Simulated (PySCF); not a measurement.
C₃H₆ClF, SMILES `CC(C)(F)Cl`.

Level of theory: B3LYP/6-311+G** (PySCF), at a geometry from GFN2-xTB. No frequency check shows the geometry to be a minimum. GFN2-xTB bond lengths at metals and heavier atoms can be off by up to 0.1 Å and shapes distorted, which carries into these values.

Cartesian coordinates (Å):

```
C1       0.8941    1.2724   -0.5752
C2       0.3478    0.0000    0.0420
C3       0.8929   -1.2737   -0.5737
F4       0.6307    0.0009    1.3849
Cl5     -1.4506    0.0003   -0.0883
H6       1.9764    1.2888   -0.4636
H7       0.6371    1.3127   -1.6291
H8       0.4762    2.1403   -0.0710
H9       0.6360   -1.3151   -1.6276
H10      1.9753   -1.2910   -0.4621
H11      0.4743   -2.1407   -0.0685
```

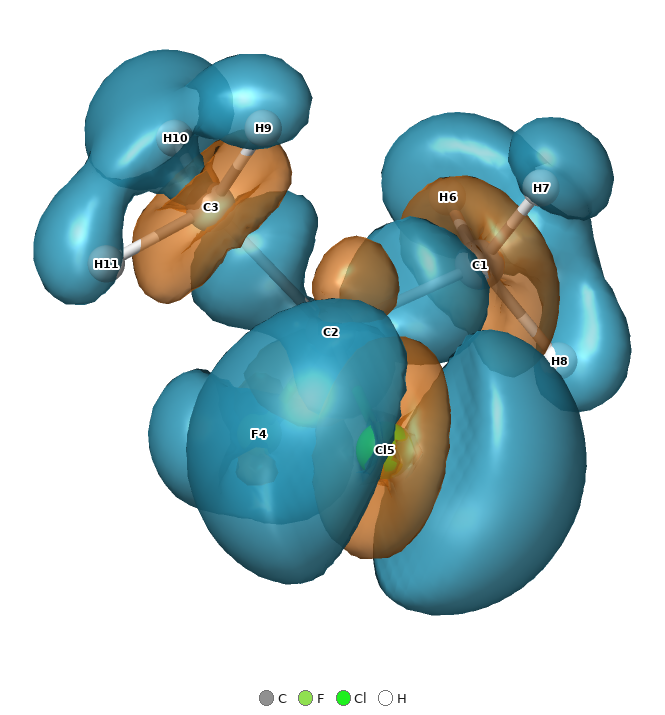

Fukui function f⁻ = ρ(N) − ρ(N−1) at fixed geometry, surfaces at ±0.015 e/Å³ (light blue positive, orange negative).

On which atoms does the density change most on removal of an electron?

Answer. f⁻ (Hirshfeld-condensed) is largest on Cl5 (0.50); the vertical ionisation energy is 11.06 eV (the stability of the cation's solution wasn't checked). Condensed values hint at sites of electrophilic attack but needn't mark the atom that reacts. Orbital relaxation makes it negative in places (0.21 e in all).

```json
{"atom": "C1", "f⁻": "+0.06", "charge": "−0.12"}
{"atom": "C2", "f⁻": "+0.05", "charge": "+0.13"}
{"atom": "C3", "f⁻": "+0.06", "charge": "−0.12"}
{"atom": "F4", "f⁻": "+0.09", "charge": "−0.11"}
{"atom": "Cl5", "f⁻": "+0.50", "charge": "−0.07"}
{"atom": "H6", "f⁻": "+0.05", "charge": "+0.05"}
{"atom": "H7", "f⁻": "+0.03", "charge": "+0.05"}
{"atom": "H8", "f⁻": "+0.04", "charge": "+0.05"}
{"atom": "H9", "f⁻": "+0.03", "charge": "+0.05"}
{"atom": "H10", "f⁻": "+0.05", "charge": "+0.05"}
{"atom": "H11", "f⁻": "+0.04", "charge": "+0.05"}
```

Timing: the PySCF run behind this (11 atoms in its input) took 2.1 min of wall time on one thread of Arm Neoverse V1. The host was shared with other jobs.
